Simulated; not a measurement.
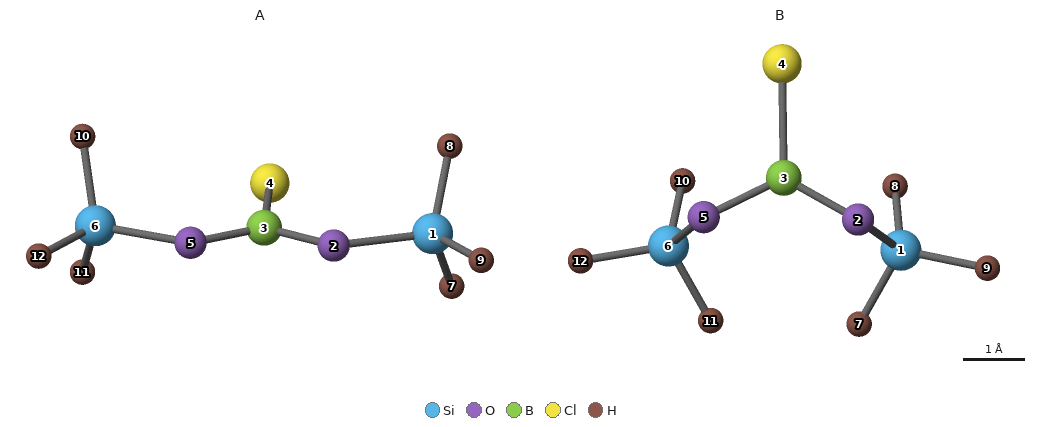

Two geometries of BSi₂H₆O₂Cl (coarse preliminary run), drawn at one scale. One is the start of a relaxation, the other its converged end. Style: ball-and-stick. Shown at a tilt.

Computed with RKS PBE-D4/def2-SVP. Set-up: force threshold 0.03 eV/Å; at most 200 steps.

Q: Which one is relaxed?

A: Structure A is the relaxed one. The start comes from a force field. The largest move after the best rigid fit is that of Cl4, 3.07 Å. By element the largest moves are Cl 3.07 Å, H 2.03 Å, B 1.29 Å, Si 0.99 Å, O 0.79 Å. Near-neighbour distances that change, for instance: B3–O5 1.480 → 1.355 Å, B3–Cl4 1.899 → 1.812 Å, O2–B3 1.440 → 1.355 Å, Si1–O2 1.770 → 1.700 Å. Among the angles between lasting bonds that change: Si1–O2–B3 105.9° → 130.8°, B3–O5–Si6 108.2° → 130.6°, O5–Si6–H12 109.8° → 105.6°. Among other motions, groups turn about B3–O5 by about 85°, O2–B3 by about 85°. After 28 accepted moves (30 points after the start) the energy has fallen by 1.366 eV. The largest force component goes from 3.4 to 0.0044 eV/Å. The line search rejected the trial steps at points 19, 24 of the run, counted from 0. The forces were under the threshold at step 14 (counted from 0), but the run went on from there.

The run behind this (12 atoms in its input) took 54 s (wall time) on 4 threads of Arm Neoverse V2. Command: `dft run in.yaml --threads 4 --pin off --events-out ev --progress --plain --max-ram 11315MiB`. The host was shared, and the program was a development build.
